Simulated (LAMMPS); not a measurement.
# From melt to solid: 46SiO₂–26B₂O₃–14Al₂O₃–14K₂O (mol %) glass

133 atoms are held at 3000 K as a melt and then, over the shaded 54 ps, cooled to 300 K at 50 K/ps at fixed volume, with Guillot and Sator's pair potential (2007) with the boron terms of Wang and co-workers (2018) in LAMMPS; after 10 ps more at zero pressure the cell has 2.41 g/cm³. Dots are single snapshots, and so few atoms make the temperature jump about.

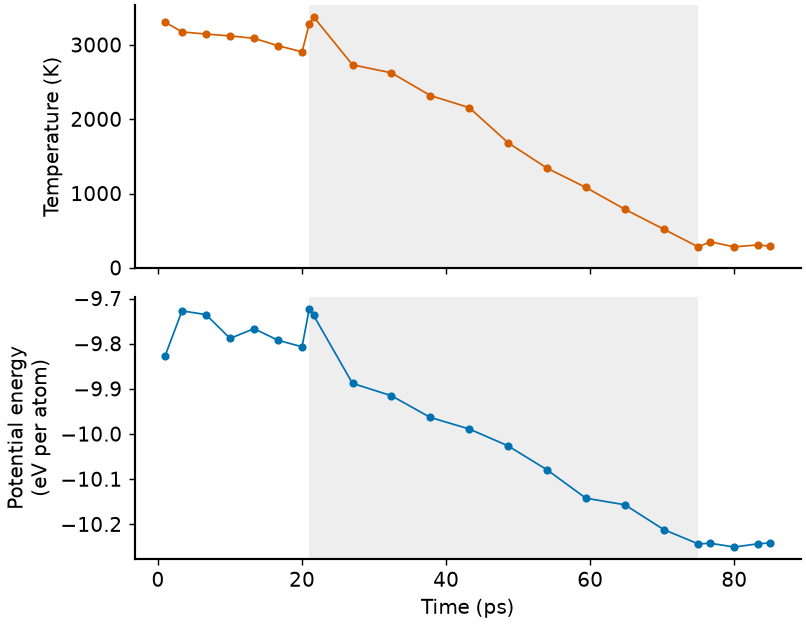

From the melt to the end the potential energy falls by 0.48 eV per atom. Atoms that swing about fixed places lose 3/2 k_B of it for each kelvin, 0.36 eV from the mean 3089 K of the melt to 294 K; the other 0.12 eV goes with the change of structure, and with the wider swings of a melt. 50 K/ps is 5 × 10¹³ K/s, many orders of magnitude faster than glass is made in practice.

Unless a measurement is named, the values are calculated.

Cost of the run (LAMMPS, preparing the cell, K10Al10Si16B18O79, 133 atoms): 27 s of wall time on 1 thread of AMD EPYC 9R45 (Zen 5), shared host.
